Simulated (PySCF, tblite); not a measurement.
# C5H16BNSi2: geometry, infrared bands and NMR shifts

What infrared bands and NMR shifts should C5H16BNSi2 (`CC#CCC[B@@H-]([SiH3])[NH2+][SiH3]`) show?

The runs use tblite 0.8.0 and PySCF 2.14.0, with density-fitted response routines of our own; the level of theory stands in each step. All values are computed, except where a source is named. Atoms count from 0, in the outputs and in this text.

## 1. The molecule as given

25 atoms, charge 0, multiplicity 1; geometry from: force field or distance geometry start.

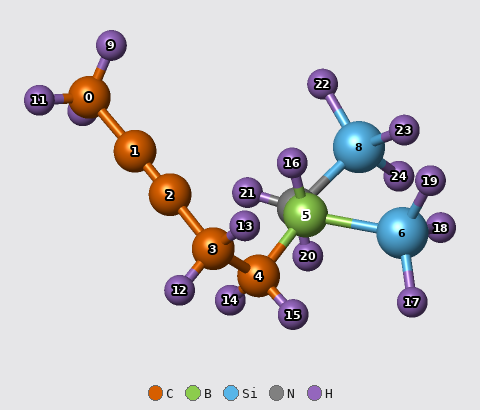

As it starts; carbon orange, boron green, silicon blue, nitrogen grey, hydrogen purple, atoms numbered.

## 2. Geometry optimisation with GFN2-xTB

The job: settings as JSON, then the geometry in Å.

```
{"job": {"kind": "relax", "xc": "GFN2-xTB", "basis": "xTB"}, "charge": 0, "multiplicity": 1}
C      3.763400     0.167700     1.219400
C      2.783500     0.371300     0.101200
C      2.027200     0.520300    -0.801800
C      1.100400     0.729500    -1.941900
C     -0.077200    -0.170900    -1.709500
B     -0.791200     0.233600    -0.329100
Si    -2.606300     0.885300    -0.648500
N     -0.897800    -0.963800     0.597500
Si    -1.886200    -0.501000     2.010100
H      3.617200     0.945800     2.004600
H      3.619300    -0.864300     1.568100
H      4.779400     0.278800     0.803100
H      1.612400     0.430900    -2.876800
H      0.772800     1.798900    -1.964200
H      0.182200    -1.237200    -1.704700
H     -0.805300     0.014200    -2.528300
H     -0.201700     1.112500     0.197200
H     -2.993100     0.701300    -2.053600
H     -3.536500     0.129500     0.194000
H     -2.715000     2.312100    -0.255300
H     -1.387500    -1.721400     0.058400
H      0.056900    -1.280100     0.881700
H     -1.018300    -0.470100     3.231800
H     -2.438300     0.829100     1.755000
H     -2.971200    -1.449000     2.200700
```

Launch:

```sh
> OMP_NUM_THREADS=1 python probes_run.py task.json out
```

This one command runs all jobs of the session in turn.

Standard output:

```text
step      E/eV     max force
  0    -717.74541    2.622
  1    -717.91436    5.702
  2    -718.18320    1.897
  3    -718.29546    0.975
  4    -718.41041    0.687
  5    -718.48412    0.866
  6    -718.57088    0.564
  7    -718.63289    0.384
  8    -718.68339    0.399
  9    -718.72513    0.407
 10    -718.76274    0.415
 11    -718.79122    0.320
 12    -718.80934    0.257
 13    -718.82192    0.248
 14    -718.83349    0.237
 15    -718.84602    0.262
 16    -718.85919    0.264
 17    -718.87089    0.203
 18    -718.88036    0.210
 19    -718.88849    0.215
 20    -718.89473    0.181
 21    -718.89940    0.166
 22    -718.90355    0.140
 23    -718.90768    0.150
 24    -718.91241    0.215
 25    -718.91753    0.184
 26    -718.92153    0.112
 27    -718.92405    0.098
 28    -718.92586    0.099
 29    -718.92751    0.105
 30    -718.92927    0.094
 31    -718.93100    0.089
 32    -718.93239    0.074
 33    -718.93347    0.062
 34    -718.93440    0.063
 35    -718.93532    0.069
 36    -718.93625    0.076
 37    -718.93713    0.070
 38    -718.93787    0.052
 39    -718.93850    0.051
 40    -718.93911    0.057
 41    -718.93973    0.069
 42    -718.94037    0.065
 43    -718.94097    0.053
 44    -718.94151    0.052
 45    -718.94202    0.052
 46    -718.94253    0.051
 47    -718.94305    0.044
 48    -718.94360    0.048
 49    -718.94417    0.052
 50    -718.94476    0.049
 51    -718.94543    0.051
 52    -718.94624    0.059
 53    -718.94727    0.079
 54    -718.94851    0.086
 55    -718.94988    0.077
 56    -718.95128    0.071
 57    -718.95273    0.075
 58    -718.95429    0.089
 59    -718.95572    0.101
 60    -718.95683    0.091
 61    -718.95789    0.075
 62    -718.95933    0.120
 63    -718.96138    0.142
 64    -718.96393    0.133
 65    -718.96565    0.176
 66    -718.96803    0.110
 67    -718.96984    0.105
 68    -718.97340    0.109
 69    -718.97499    0.115
 70    -718.97820    0.125
 71    -718.98074    0.130
 72    -718.98320    0.137
 73    -718.98726    0.141
 74    -718.99103    0.164
 75    -718.99520    0.160
 76    -718.99874    0.160
 77    -719.00405    0.151
 78    -719.00761    0.112
 79    -719.01005    0.094
 80    -719.01188    0.108
 81    -719.01460    0.141
 82    -719.02001    0.156
 83    -719.02682    0.183
 84    -719.03244    0.157
 85    -719.03793    0.142
 86    -719.04351    0.160
 87    -719.05073    0.183
 88    -719.05775    0.158
 89    -719.06428    0.219
 90    -719.06945    0.144
 91    -719.07496    0.151
 92    -719.08043    0.180
 93    -719.08663    0.182
 94    -719.09235    0.186
 95    -719.09752    0.157
 96    -719.10145    0.118
 97    -719.10453    0.114
 98    -719.10707    0.105
 99    -719.10950    0.123
100    -719.11181    0.112
101    -719.11387    0.119
102    -719.11554    0.092
103    -719.11713    0.097
104    -719.11882    0.094
105    -719.12034    0.204
106    -719.12145    0.268
107    -719.12277    0.086
108    -719.12404    0.102
109    -719.12512    0.132
110    -719.12665    0.108
111    -719.12805    0.112
112    -719.12935    0.086
113    -719.13055    0.082
114    -719.13178    0.074
115    -719.13313    0.084
116    -719.13452    0.089
117    -719.13579    0.071
118    -719.13693    0.071
119    -719.13817    0.078
120    -719.13981    0.106
121    -719.14181    0.096
122    -719.14347    0.076
123    -719.14442    0.071
124    -719.14502    0.064
125    -719.14571    0.055
126    -719.14655    0.060
127    -719.14737    0.052
128    -719.14809    0.058
129    -719.14882    0.059
130    -719.14968    0.071
131    -719.15056    0.066
132    -719.15125    0.062
133    -719.15183    0.062
134    -719.15248    0.067
135    -719.15339    0.068
136    -719.15464    0.074
137    -719.15617    0.085
138    -719.15798    0.117
139    -719.16022    0.149
140    -719.16265    0.152
141    -719.16519    0.135
142    -719.16741    0.100
143    -719.17017    0.106
144    -719.17246    0.112
145    -719.17506    0.117
146    -719.17706    0.116
147    -719.17892    0.133
148    -719.18057    0.103
149    -719.18249    0.112
150    -719.18456    0.113
151    -719.18631    0.104
152    -719.18678    0.151
153    -719.18866    0.100
154    -719.18956    0.114
155    -719.19091    0.060
156    -719.19215    0.071
157    -719.19363    0.071
158    -719.19503    0.081
159    -719.19653    0.068
160    -719.19737    0.066
161    -719.19824    0.061
162    -719.19906    0.061
163    -719.19996    0.060
164    -719.20092    0.069
165    -719.20196    0.060
166    -719.20292    0.058
167    -719.20389    0.082
168    -719.20487    0.095
169    -719.20601    0.087
170    -719.20723    0.084
171    -719.20817    0.065
172    -719.20904    0.063
173    -719.20989    0.064
174    -719.21075    0.061
175    -719.21163    0.096
176    -719.21260    0.101
177    -719.21386    0.091
178    -719.21517    0.084
179    -719.21600    0.091
180    -719.21689    0.068
181    -719.21763    0.072
182    -719.21825    0.080
183    -719.21882    0.131
184    -719.21944    0.084
185    -719.22044    0.058
186    -719.22119    0.058
187    -719.22205    0.112
188    -719.22263    0.081
189    -719.22321    0.088
190    -719.22395    0.061
191    -719.22474    0.072
192    -719.22536    0.045
193    -719.22567    0.037
194    -719.22601    0.036
195    -719.22631    0.032
196    -719.22657    0.034
197    -719.22678    0.033
198    -719.22699    0.033
199    -719.22721    0.026
200    -719.22738    0.020
201    -719.22747    0.017
202    -719.22754    0.017
203    -719.22764    0.017
204    -719.22774    0.018
205    -719.22784    0.019
206    -719.22797    0.026
207    -719.22813    0.034
208    -719.22832    0.036
209    -719.22851    0.031
210    -719.22865    0.027
211    -719.22876    0.019
212    -719.22884    0.018
213    -719.22893    0.025
214    -719.22901    0.032
215    -719.22910    0.029
216    -719.22917    0.016
217    -719.22922    0.011
218    -719.22926    0.015
219    -719.22928    0.014
220    -719.22931    0.011
221    -719.22932    0.008
```

The steps of the relaxation: (not every step is listed)

| step | energy from step 0 (eV) | largest force (eV/Å) |
| --- | --- | --- |
| 0 | 0.0000 | 2.6221 |
| 1 | -0.1689 | 5.7017 |
| 2 | -0.4378 | 1.8966 |
| 3 | -0.5501 | 0.9747 |
| 4 | -0.6650 | 0.6872 |
| 5 | -0.7387 | 0.8657 |
| 6 | -0.8255 | 0.5638 |
| 7 | -0.8875 | 0.3835 |
| 8 | -0.9380 | 0.3992 |
| 28 | -1.1804 | 0.0993 |
| 48 | -1.1982 | 0.0481 |
| 68 | -1.2280 | 0.1089 |
| 88 | -1.3123 | 0.1576 |
| 108 | -1.3786 | 0.1023 |
| 128 | -1.4027 | 0.0579 |
| 148 | -1.4352 | 0.1029 |
| 168 | -1.4595 | 0.0948 |
| 188 | -1.4772 | 0.0806 |
| 208 | -1.4829 | 0.0362 |
| 216 | -1.4838 | 0.0158 |
| 217 | -1.4838 | 0.0108 |
| 218 | -1.4838 | 0.0145 |
| 219 | -1.4839 | 0.0139 |
| 220 | -1.4839 | 0.0112 |
| 221 | -1.4839 | 0.0076 |

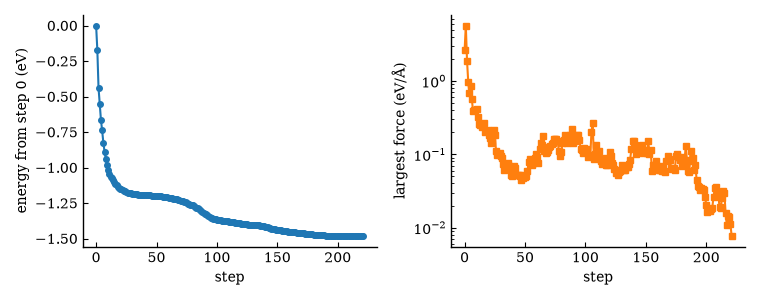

Energy and force, step by step.

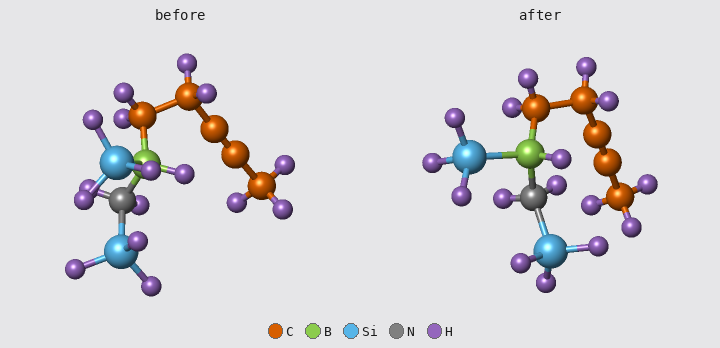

Before and after, at one scale.

Close pairs (by a distance rule), those that changed most:

| bond | before (Å) | after (Å) | change (Å) |
| --- | --- | --- | --- |
| B5–N7 | 1.518 | 1.682 | +0.164 |
| C0–C1 | 1.501 | 1.450 | -0.051 |
| C3–C4 | 1.500 | 1.542 | +0.042 |
| N7–H20 | 1.051 | 1.016 | -0.035 |
| C2–C3 | 1.484 | 1.450 | -0.034 |
| C4–B5 | 1.606 | 1.636 | +0.030 |
| Si8–H22 | 1.499 | 1.469 | -0.030 |
| C3–H13 | 1.119 | 1.094 | -0.024 |

The next job starts from the end point, and lists it.

## 3. Harmonic vibrations with GFN2-xTB

The job: settings as JSON, then the geometry in Å.

```
{"job": {"kind": "ir", "xc": "GFN2-xTB", "basis": "xTB"}, "charge": 0, "multiplicity": 1}
C      3.343037    -0.679071     1.378711
C      2.605699    -0.123767     0.261039
C      1.981795     0.346724    -0.652511
C      1.221519     0.895682    -1.758288
C     -0.188287     0.282417    -1.879883
B     -1.217203     0.634449    -0.657416
Si    -3.053505    -0.010943    -1.006477
N     -0.631376    -0.213354     0.671523
Si    -1.038745     0.390738     2.297554
H      3.038249    -0.196580     2.308590
H      3.158652    -1.751150     1.459705
H      4.411485    -0.519448     1.235242
H      1.792317     0.724268    -2.678516
H      1.130886     1.976717    -1.615174
H     -0.077354    -0.800328    -2.015514
H     -0.609779     0.657496    -2.816708
H     -1.136875     1.786222    -0.336911
H     -3.689556     0.401757    -2.267380
H     -3.133035    -1.495935    -1.036570
H     -4.068919     0.318155     0.019645
H     -0.914282    -1.178403     0.527888
H      0.382947    -0.176205     0.506069
H     -0.521463    -0.623078     3.226613
H     -0.311566     1.645308     2.450563
H     -2.485578     0.511167     2.387342
```

Standard output:

```text
mode    cm-1     km/mol
  1      22.9      1.38
  2      32.4      0.07
  3      44.8      0.33
  4      68.7      0.47
  5      78.7      0.58
  6     102.1      0.77
  7     130.7      5.67
  8     135.0      1.92
  9     179.5      1.86
 10     224.6      3.43
 11     239.1     26.58
 12     256.1      4.82
 13     283.1      5.11
 14     310.0      1.54
 15     311.1      1.88
 16     458.5     29.14
 17     472.5     32.58
 18     481.9     44.06
 19     522.1     19.04
 20     535.4     34.78
 21     623.3     57.60
 22     651.1     59.70
 23     724.8     89.04
 24     733.1     18.31
 25     748.2    159.66
 26     759.2    221.95
 27     775.1    170.15
 28     791.8    160.21
 29     827.6    166.10
 30     839.7    156.92
 31     846.8    258.10
 32     857.2     89.15
 33     865.1    262.89
 34     951.7      7.86
 35     956.4     21.91
 36    1013.6      1.23
 37    1028.0      5.39
 38    1033.0      5.15
 39    1052.5     27.10
 40    1081.4     69.46
 41    1101.7    144.74
 42    1148.4      4.75
 43    1190.0     13.36
 44    1209.9     35.19
 45    1310.4      1.61
 46    1331.3      1.87
 47    1396.3      1.78
 48    1454.9      1.94
 49    1461.3      4.48
 50    1463.8     21.76
 51    1470.2     33.43
 52    1508.4      0.58
 53    2046.4    480.37
 54    2103.1    428.34
 55    2184.1    415.51
 56    2229.5    288.45
 57    2323.4    155.49
 58    2356.1    243.39
 59    2392.7     71.95
 60    2393.3    164.00
 61    2909.6     47.22
 62    2917.5     77.35
 63    2948.8     54.78
 64    2965.3     73.77
 65    2986.7     32.79
 66    2992.1     28.88
 67    3007.9     35.47
 68    3138.8    492.77
 69    3372.6      3.42
```

Which atoms move in the most intense modes:

| cm⁻¹ | km/mol | atoms |
| --- | --- | --- |
| 847 | 258.1 | H19 42 %, H17 41 % |
| 865 | 262.9 | H19 39 %, H18 38 % |
| 2046 | 480.4 | H18 95 % |
| 2103 | 428.3 | H19 94 % |
| 2184 | 415.5 | H17 96 % |
| 2230 | 288.4 | H22 97 % |
| 2356 | 243.4 | H24 95 % |
| 3139 | 492.8 | H21 93 % |

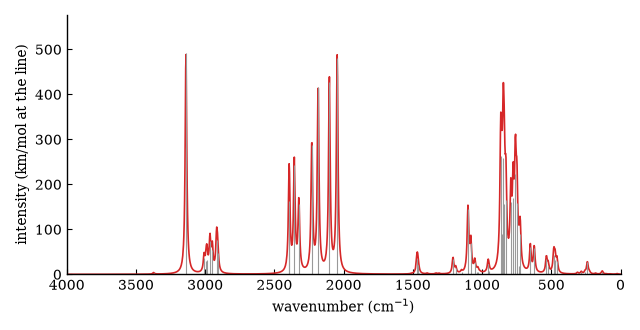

The infrared spectrum from these modes, unscaled. Lines are broadened to a width of 14 cm⁻¹ (Lorentzian).

## 4. NMR shieldings: PBE0/pcSseg-1

Same as in step 3 but for these lines:

```diff
@@ -1,2 +1,2 @@
-{"job": {"kind": "ir", "xc": "GFN2-xTB", "basis": "xTB"}, "charge": 0, "multiplicity": 1}
+{"job": {"kind": "nmr", "xc": "PBE0", "basis": "pcSseg-1"}, "charge": 0, "multiplicity": 1}
 C      3.343037    -0.679071     1.378711
```

Level: GIAO PBE0/pcSseg-1 NMR shielding, non-relativistic, gas phase.

Standard output:

```text
coarse grid: 20752 points
cycle   1  E = -857.9276472186  dE =  6.937e-01  |g| = 5.035e-01  |ddm| = 4.756e+00
cycle   2  E = -857.9254046956  dE =  2.243e-03  |g| = 5.182e-01  |ddm| = 1.328e+00
cycle   3  E = -857.9988571303  dE = -7.345e-02  |g| = 1.155e-01  |ddm| = 7.786e-01
cycle   4  E = -858.0013647171  dE = -2.508e-03  |g| = 6.169e-02  |ddm| = 1.519e-01
cycle   5  E = -858.0022386628  dE = -8.739e-04  |g| = 1.588e-02  |ddm| = 5.465e-02
cycle   6  E = -858.0022986031  dE = -5.994e-05  |g| = 4.026e-03  |ddm| = 1.938e-02
cycle   7  E = -858.0023022210  dE = -3.618e-06  |g| = 9.668e-04  |ddm| = 4.832e-03
final grid: 188048 points
cycle   8  E = -858.0502260559  dE = -5.496e-05  |g| = 8.135e-03  |ddm| = 5.237e-02
cycle   9  E = -858.0502173295  dE =  8.726e-06  |g| = 1.006e-02  |ddm| = 2.006e-02
cycle  10  E = -858.0502431069  dE = -2.578e-05  |g| = 1.641e-03  |ddm| = 1.159e-02
cycle  11  E = -858.0502437045  dE = -5.976e-07  |g| = 5.194e-04  |ddm| = 1.591e-03
cycle  12  E = -858.0502437646  dE = -6.010e-08  |g| = 1.593e-04  |ddm| = 5.125e-04
cycle  13  E = -858.0502437704  dE = -5.781e-09  |g| = 3.506e-05  |ddm| = 1.562e-04
cycle  14  E = -858.0502437706  dE = -2.467e-10  |g| = 1.130e-05  |ddm| = 4.390e-05
converged SCF energy = -858.0502437706

GIAO shielding tensors (ppm)
atom      isotropic    diamagn.    paramagn.     s11        s22        s33       span
  0 C      182.460     253.357     -70.897    174.929    175.487    196.964     22.036
  1 C      102.578     268.615    -166.038     21.091     28.391    258.252    237.161
  2 C       91.657     265.851    -174.195     -4.806      9.391    270.385    275.191
  3 C      163.756     250.961     -87.204    157.651    158.514    175.104     17.454
  4 C      163.221     251.827     -88.606    150.472    168.258    170.934     20.462
  5 B      116.627     188.632     -72.005     97.573    115.285    137.023     39.450
  6 Si     455.147     881.304    -426.157    419.800    441.832    503.808     84.007
  7 N      231.364     327.116     -95.752    214.505    229.145    250.441     35.936
  8 Si     398.434     881.198    -482.764    367.788    378.296    449.218     81.430
  9 H       29.824      31.592      -1.768     24.430     29.096     35.945     11.515
 10 H       29.803      31.133      -1.330     24.740     28.282     36.388     11.647
 11 H       29.555      24.710       4.846     24.163     27.132     37.372     13.209
 12 H       28.905      28.629       0.276     22.886     27.646     36.183     13.296
 13 H       29.260      30.642      -1.382     25.635     27.546     34.598      8.963
 14 H       31.162      34.246      -3.084     27.535     31.170     34.781      7.246
 15 H       30.931      32.490      -1.559     25.065     30.410     37.318     12.253
 16 H       29.233      32.383      -3.150     27.286     28.864     31.550      4.264
 17 H       28.580      29.721      -1.140     25.064     26.085     34.592      9.528
 18 H       28.907      29.800      -0.893     26.158     27.079     33.484      7.326
 19 H       28.425      29.776      -1.350     24.631     26.941     33.704      9.073
 20 H       30.481      36.254      -5.773     24.856     27.642     38.944     14.087
 21 H       24.679      37.580     -12.901     10.542     20.240     43.255     32.713
 22 H       27.189      30.465      -3.276     23.485     25.275     32.807      9.322
 23 H       27.183      30.753      -3.570     23.873     26.077     31.600      7.727
 24 H       27.107      29.880      -2.773     22.583     26.978     31.759      9.176
```

It took 1.7 min on 1 thread of Arm Neoverse N1, shared host; peak memory 1.2 GiB.

The references, computed at this level on geometries of the same kind, shield at (ppm): 1H TMS 31.72, 13C TMS 186.9, 29Si TMS 349.2, 15N NH3 267.7, 11B BF3·OEt2 100.1. Their shielding less the atom's gives the shift. The references are single molecules in the gas phase, so shifts against H2O, NH3, PH3, H3PO4 or CFCl3 are not on the usual liquid scales and can be off by tens of ppm. Atoms listed in one row are averaged.

| atoms | environment | σ (ppm) | δ (ppm) | δ scaled to CDCl3 |
| --- | --- | --- | --- | --- |
| C2 | alkyne carbon | 91.7 | 95.3 | 91.1 |
| C1 | alkyne carbon | 102.6 | 84.3 | 80.4 |
| C4 | sp3 CH2 bonded to B | 163.2 | 23.7 | 21.2 |
| C3 | propargylic sp3 CH2 | 163.8 | 23.2 | 20.7 |
| C0 | propargylic methyl carbon | 182.5 | 4.5 | 2.4 |
| H21 | hydrogen on a donor nitrogen of a Lewis adduct | 24.68 | 7.04 | – |
| H22, H23, H24 | hydrogen on a silicon bonded to N | 27.16 | 4.56 | – |
| H17, H18, H19 | hydrogen on a silicon bonded to B | 28.64 | 3.08 | – |
| H12 | hydrogen on a propargylic sp3 CH2 | 28.91 | 2.81 | 2.76 |
| H16 | hydrogen on a boron bonded to C, N, Si | 29.23 | 2.48 | – |
| H13 | hydrogen on a propargylic sp3 CH2 | 29.26 | 2.46 | 2.42 |
| H9, H10, H11 | hydrogen on a propargylic methyl carbon | 29.73 | 1.99 | 1.98 |
| H20 | hydrogen on a donor nitrogen of a Lewis adduct | 30.48 | 1.24 | – |
| H15 | hydrogen on an sp3 CH2 bonded to B | 30.93 | 0.79 | 0.85 |
| H14 | hydrogen on an sp3 CH2 bonded to B | 31.16 | 0.56 | 0.63 |
| B5 | boron bonded to C, N, Si, H | 116.6 | -16.6 | – |
| Si8 | silicon bonded to N, 3 H | 398.4 | -49.3 | – |
| Si6 | silicon bonded to B, 3 H | 455.1 | -106.0 | – |
| N7 | donor nitrogen of a Lewis adduct | 231.4 | 36.4 | – |

The scaled column applies a straight-line fit of computed shieldings to shifts measured in CDCl3 (root-mean-square error 0.16 ppm for H, 1.9 ppm for C).

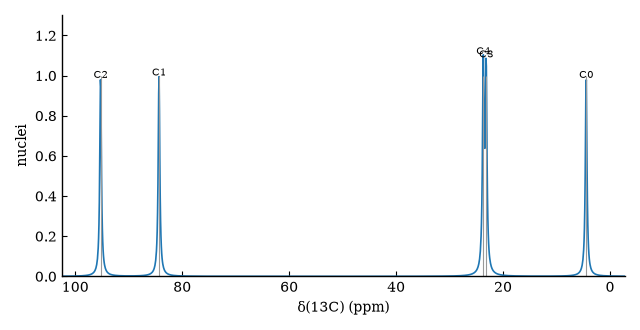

13C lines at the computed shifts, without couplings. Lines are broadened to a width of 0.36 ppm (Lorentzian).

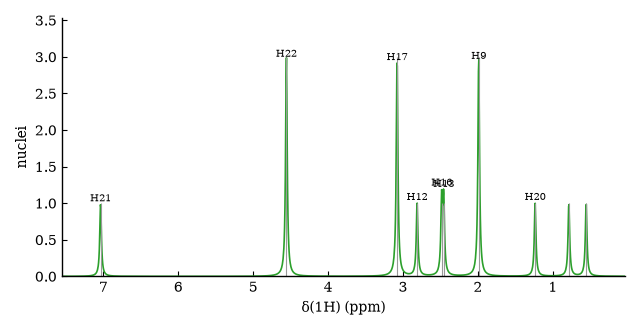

1H lines at the computed shifts, without couplings. Lines are broadened to a width of 0.03 ppm (Lorentzian).

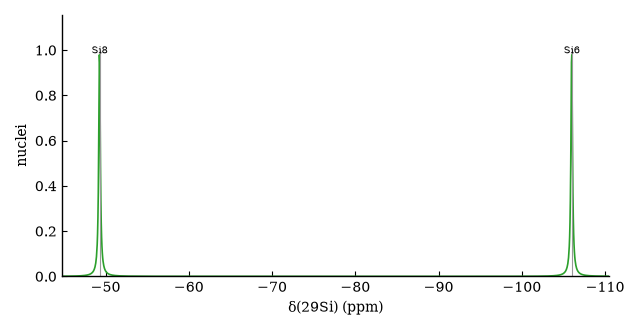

29Si lines at the computed shifts, without couplings. Lines are broadened to a width of 0.23 ppm (Lorentzian).

The run also stored atomic charges by several schemes (e):

| atoms | Mulliken | IAO | Hirshfeld | ESP fit |
| --- | --- | --- | --- | --- |
| C0 | -0.18 | -0.43 | -0.10 | -0.51 |
| C1 | -0.30 | -0.09 | -0.06 | 0.06 |
| C2 | -0.13 | -0.06 | -0.04 | -0.23 |
| C3 | -0.15 | -0.27 | -0.06 | -0.10 |
| C4 | -0.43 | -0.36 | -0.14 | -0.14 |
| B5 | -0.15 | -0.32 | -0.06 | 0.11 |
| Si6 | 0.32 | 0.39 | 0.18 | 0.06 |
| N7 | -0.62 | -0.56 | -0.15 | -0.43 |
| Si8 | 0.58 | 0.75 | 0.41 | 0.48 |

ESP fit charges:

C0 -0.51; C1 0.06; C2 -0.23; C3 -0.10; C4 -0.14; B5 0.11; Si6 0.06; N7 -0.43; Si8 0.48; H9 0.17; H10 0.17; H11 0.19; H12 0.10; H13 0.10; H14 0.03; H15 0.04; H16 -0.14; H17 -0.06; H18 -0.12; H19 -0.10; H20 0.29; H21 0.26; H22 -0.11; H23 -0.06; H24 -0.06

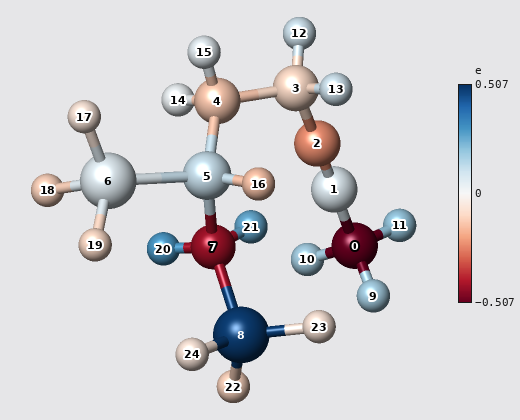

ESP fit charges, as colours on the atoms.

Mayer bond orders: C0–C1 1.22, C1–C2 2.56, C2–C3 1.11, C3–C4 1.05, C4–B5 0.93, B5–Si6 0.99, B5–N7 0.55, N7–Si8 0.81.

## 5. Summary of results

| quantity | value |
| --- | --- |
| strongest single infrared mode (GFN2-xTB) | 3139 cm⁻¹, 493 km/mol |
| zero-point energy (GFN2-xTB) | 119.2 kcal/mol |
| 13C shifts against TMS (PBE0/pcSseg-1) | 95.3, 84.3, 23.7, 23.2, 4.5 ppm |
| 1H shifts against TMS (PBE0/pcSseg-1, means over atoms taken as alike) | 7.04, 4.56, 3.08, 2.81, 2.48, 2.46, 1.99, 1.24, 0.79, 0.56 ppm |
| 11B shifts against BF3·OEt2 (PBE0/pcSseg-1) | -16.6 ppm |
| 29Si shifts against TMS (PBE0/pcSseg-1) | -49.3, -106.0 ppm |
| 15N shifts against NH3 (PBE0/pcSseg-1) | 36.4 ppm |

What this shows: Over 221 steps the energy fell by 1.484 eV; of the close pairs, B5–N7 changed most, 1.518 to 1.682 Å. No mode is imaginary among the 69: a minimum at this level. The strongest single mode, at 3139 cm⁻¹, moves mainly H21. Unscaled tight-binding wavenumbers are off by several per cent, some by more. Its intensities can rank the bands wrongly. At PBE0/pcSseg-1: The widest tensor belongs to C2: span 275 ppm, with a paramagnetic part of -174 ppm.
